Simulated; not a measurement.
**Frequency calculation, with input and output: C3H5I**

C3H5I, SMILES C=CCI, computed with PBE/def2-SVP, RKS, core potentials def2-SVP.

The geometry was optimised with PBE/def2-SVP. Figures and captions count atoms from 1; the log counts them from 0 in places.

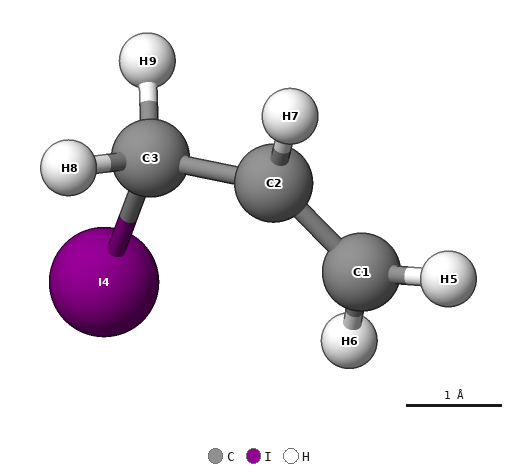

The structure (ball-and-stick view, seen at a tilt; atoms are numbered from 1 in the order of the input).

**The input**
```yaml
crystal:
  periodic: [false, false, false]
  atoms:
    - {symbol: C, position_ang: [-0.144766, 1.252647, -0.687837]}
    - {symbol: C, position_ang: [0.545703, 0.190112, -0.247380]}
    - {symbol: C, position_ang: [0.067764, -0.981463, 0.550383]}
    - {symbol: I, position_ang: [-2.047642, -0.995866, 1.092026]}
    - {symbol: H, position_ang: [0.350016, 2.044414, -1.270268]}
    - {symbol: H, position_ang: [-1.221735, 1.363131, -0.480469]}
    - {symbol: H, position_ang: [1.627150, 0.121989, -0.480395]}
    - {symbol: H, position_ang: [0.221073, -1.934699, 0.005672]}
    - {symbol: H, position_ang: [0.602418, -1.060275, 1.518269]}
basis:
  gaussian:
    orbitals: def2-SVP
total_charge: 0
hamiltonian:
  xc: pbe
phonons:
  temperatures: {t_min: 298.15, t_max: 298.15, t_step: 1}
```

Command:
```bash
dft run input.yaml --threads 1 --pin off --max-ram 3480MiB --events-out events.jsonl --progress --plain --runs-dir runs
```

**Output**
```
Functional definition: PBE
  name "PBE"
  parameter kappa = 0.804
  parameter beta = 0.06672455060314922
  exchange = pbe_x(kappa = kappa, mu = beta*pi^2/3)
  correlation = pbe_c(beta = beta)
1080 factors; their error is unknown
mean field evaluation 1: about -11276.0238 eV, gradient 5.8e1 eV
mean field evaluation 2: about -11259.1916 eV, gradient 9.2e1 eV
mean field evaluation 4: about -11285.0887 eV, gradient 1.4e1 eV
mean field evaluation 8: about -11285.5788 eV, gradient 1.3e-1 eV
mean field evaluation 16: about -11285.5392 eV, gradient 1.6e-4 eV
mean field -11285.53920185 eV, -414.7359160546 hartree, gradient 1.9e-5 eV, S^2 0.000000; 0 other end points of the search recorded, 0 dependent functions left out
the calculation of the forces begins
reference -11285.53923300 eV, -414.7359171994 hartree; 24, 24 occupied and 69, 69 virtual orbitals, 1080 factors
these checks for a lower state are left out or cut short: stability, starts, cluster_reference, orbital_swaps, neighbouring_geometries, increment
1080 factors; their error is unknown
mean field -11285.53900921 eV, -414.7359089752 hartree, gradient 2.1e-6 eV, S^2 0.000000; 0 other end points of the search recorded, 0 dependent functions left out
[... from here on the field's lines of each further geometry are left out, up to the last ...]
the calculation of the forces begins
reference -11285.53915307 eV, -414.7359142623 hartree; 24, 24 occupied and 69, 69 virtual orbitals, 1080 factors
these checks for a lower state are left out or cut short: stability, starts, cluster_reference, orbital_swaps, neighbouring_geometries, increment
1080 factors; their error is unknown
mean field -11285.53912221 eV, -414.7359131280 hartree, gradient 1.9e-6 eV, S^2 0.000000; 0 other end points of the search recorded, 0 dependent functions left out
the calculation of the forces begins
reference -11285.53915336 eV, -414.7359142727 hartree; 24, 24 occupied and 69, 69 virtual orbitals, 1080 factors
Total energy: -11285.53923300 eV, -414.7359171994 hartree
Atom 0 at    -0.144766     1.252647    -0.687837 Å, force     0.000776     0.000402    -0.000462 eV/Å
Atom 1 at     0.545703     0.190112    -0.247380 Å, force     0.000122    -0.000435     0.000109 eV/Å
Atom 2 at     0.067764    -0.981463     0.550383 Å, force    -0.000001    -0.001309     0.000845 eV/Å
Atom 3 at    -2.047642    -0.995866     1.092026 Å, force     0.000063     0.000032    -0.000074 eV/Å
Atom 4 at     0.350016     2.044414    -1.270268 Å, force     0.000361     0.000146    -0.000193 eV/Å
Atom 5 at    -1.221735     1.363131    -0.480469 Å, force    -0.000855    -0.000294     0.000472 eV/Å
Atom 6 at     1.627150     0.121989    -0.480395 Å, force    -0.000108     0.000378    -0.000155 eV/Å
Atom 7 at     0.221073    -1.934699     0.005672 Å, force    -0.000189     0.000496    -0.000366 eV/Å
Atom 8 at     0.602418    -1.060275     1.518269 Å, force    -0.000168     0.000585    -0.000175 eV/Å
Dipole moment:     0.333258    -0.005322    -0.080946 e Å
Vibrations: 127.03 179.56 406.05 519.85 591.41 806.63 906.21 916.73 962.01 1004.52 1096.90 1173.78 1254.59 1364.93 1373.89 1679.24 3008.03 3045.18 3066.56 3077.79 3179.44 cm⁻¹, zero-point energy 1.843666 eV
```

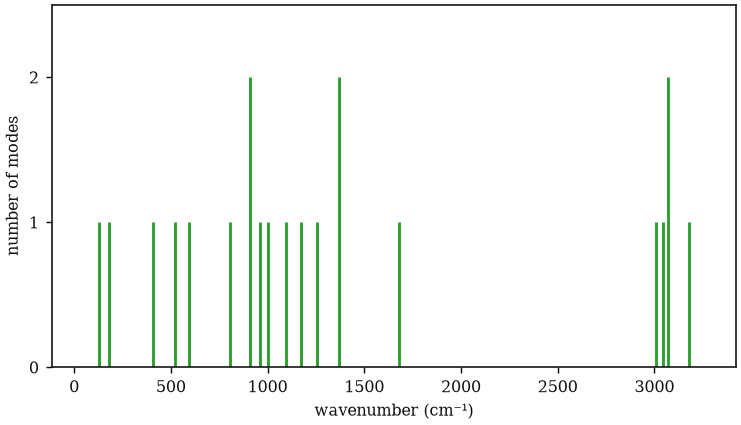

Harmonic vibrational wavenumbers from the force constants; neighbouring modes closer than 14 cm⁻¹ are counted in one stick. 21 modes from 127 to 3179 cm⁻¹, none imaginary.

**Results in brief**

- outcome: converged
- total energy: −414.735917 hartree
- basis functions: 93
- largest force: 0.002 eV/Å
- zero-point energy: 0.067753 hartree
- dipole moment: 1.65 D
- wavenumbers, lowest and highest: 127 and 3179 cm⁻¹
- hardware: 1 thread of Arm Neoverse V1, 24 GiB of memory available, shared host
- wall time: 1.7 min
- peak memory: 0.13 GiB
